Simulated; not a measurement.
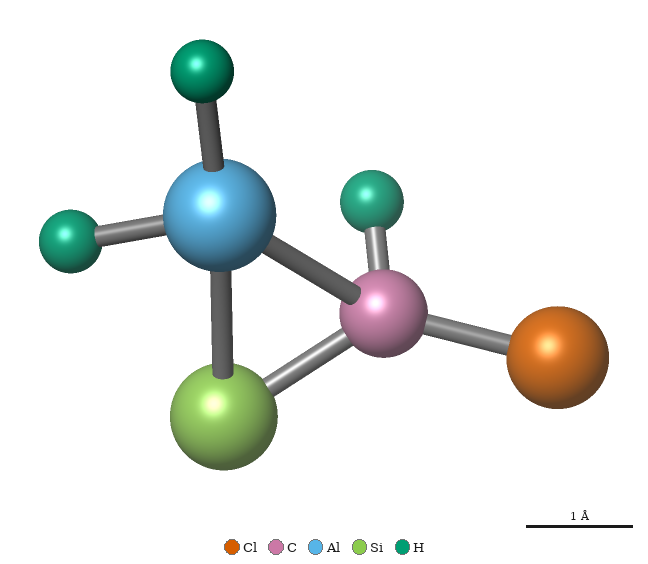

The picture shows the input geometry.

Input file:

```yaml
crystal:
  periodic: [false, false, false]
  atoms:
    - {symbol: Cl, position_ang: [-1.166205, -0.013655, -2.085318]}
    - {symbol: C, position_ang: [-0.413954, -0.321352, -0.599398]}
    - {symbol: Al, position_ang: [-0.001802, 0.620031, 1.354489]}
    - {symbol: Si, position_ang: [1.294885, -0.604572, -0.129351]}
    - {symbol: H, position_ang: [-1.168303, -0.734629, 0.115321]}
    - {symbol: H, position_ang: [-0.857649, 1.274916, 2.483542]}
    - {symbol: H, position_ang: [1.054005, -0.132798, 2.147533]}
basis:
  gaussian: {orbitals: def2-SVP}
total_charge: 1
hamiltonian: {xc: pbe, dispersion: d4}
relax: {f_tol: 0.03, max_steps: 250}
```

It was started with:

```sh
dft run in.yaml --threads 2 --pin off --events-out ev --progress --plain --max-ram 4352MiB
```

Result (its end):

```
916 factors; their error is unknown
mean field -28049.87197367 eV, -1030.8137821461 hartree, gradient 2.0e-5 eV, S^2 0.000000; 1 other end points of the search recorded, 0 dependent functions left out
the calculation of the forces begins
reference -28049.87201131 eV, -1030.8137835296 hartree; 26, 26 occupied and 57, 57 virtual orbitals, 916 factors
Total energy: -28050.05187290 eV, -1030.8203933211 hartree
Atom 0 at    -0.987007    -0.006420    -1.952172 Å, force    -0.001056     0.006683    -0.006667 eV/Å
Atom 1 at    -0.383026    -0.318295    -0.363475 Å, force     0.001495     0.012291    -0.000107 eV/Å
Atom 2 at    -0.228602     0.718816     1.363349 Å, force    -0.016344     0.002843    -0.006651 eV/Å
Atom 3 at     1.460327    -0.549257    -0.113313 Å, force     0.017972    -0.005972    -0.002425 eV/Å
Atom 4 at    -1.198719    -0.810720     0.256495 Å, force    -0.006356    -0.015622     0.014517 eV/Å
Atom 5 at    -0.972828     1.499955     2.507115 Å, force     0.007081     0.001426    -0.000142 eV/Å
Atom 6 at     1.050833    -0.446138     1.588818 Å, force    -0.002792    -0.001649     0.001474 eV/Å
Dipole moment:     0.148254     0.123359     0.948365 e Å
```

The run behind this (7 atoms in its input) took 13 s of wall time on 2 threads of Arm Neoverse V2. The host was shared, so the time is rough. The program was a development build.
